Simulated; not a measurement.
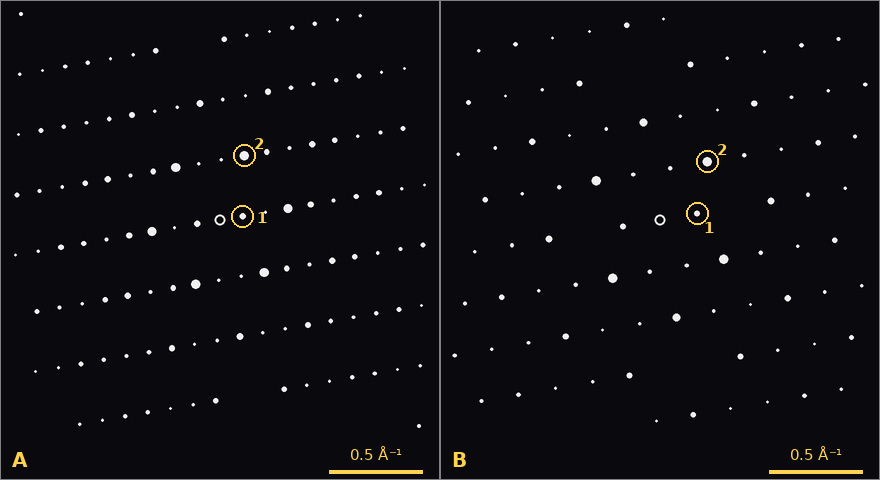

Kinematic electron diffraction patterns (300 kV, B = 0.5 Å², same scale) along [011] of the run's own cell, for the start and the end of one relaxation of Na2Al with DFT PBE, scalar-relativistic, plane waves, PAW. k mesh 16×16×16. The start is a generated model structure, and the relaxation ends in the nearest stationary point of its symmetry, not necessarily the ground state. Spot 1 is -1 -1 1 and spot 2 is -1 -2 2 in both.

Start structure:

```yaml
crystal:
  lattice:
    - [-1.87567, 1.87567, 4.93637]
    - [1.87567, -1.87567, 4.93637]
    - [1.87567, 1.87567, -4.93637]
  atoms:
    - { symbol: Na, position: [0.65627, 0.65627, 0.00000] }
    - { symbol: Na, position: [0.34373, 0.34373, 0.00000] }
    - { symbol: Al, position: [0.00000, 0.00000, 0.00000] }
```

> Which pattern belongs to the start structure, and which to the relaxed one?

B is the start: its cell gives d(1) = 4.936 Å, d(2) = 2.474 Å and an angle of 41.3°. A is the relaxed structure, with d(1) = 8.044 Å (+62.9 %), d(2) = 2.705 Å (+9.4 %) and 59.7°.

> Name reflections whose intensity changes strongly on relaxation.

4 4 -4 goes from 2.6 to 18 % of the strongest spot; 5 6 -6 goes from 1.6 to 11 % of the strongest spot; 2 3 -3 goes from 3.3 to 12 % of the strongest spot.

> Summarise the relaxation behind the change.

The volume changed by +13.7 % to 26.33 Å³ an atom; with the mean shift removed, the atoms moved by up to 0.10 Å relative to the cell; the space group stayed I4/mmm (No. 139); the free energy fell by 98 meV an atom. Relaxed cell: a = 8.343 Å, b = 8.343 Å, c = 8.343 Å, α = 158.35°, β = 158.35°, γ = 30.80°.

Run time: a run of the PBE cell relaxation behind this (3 atoms in its input) took 12 min on one thread of Intel Xeon Platinum 8375C (Ice Lake), with a peak memory of 0.84 GiB. The command was `dft run input.yaml --threads 1 --pin off --max-ram 3072MiB --backend cpu --events-out ev --progress --plain --runs-dir out`. The host was shared with other jobs. The program was a development build.
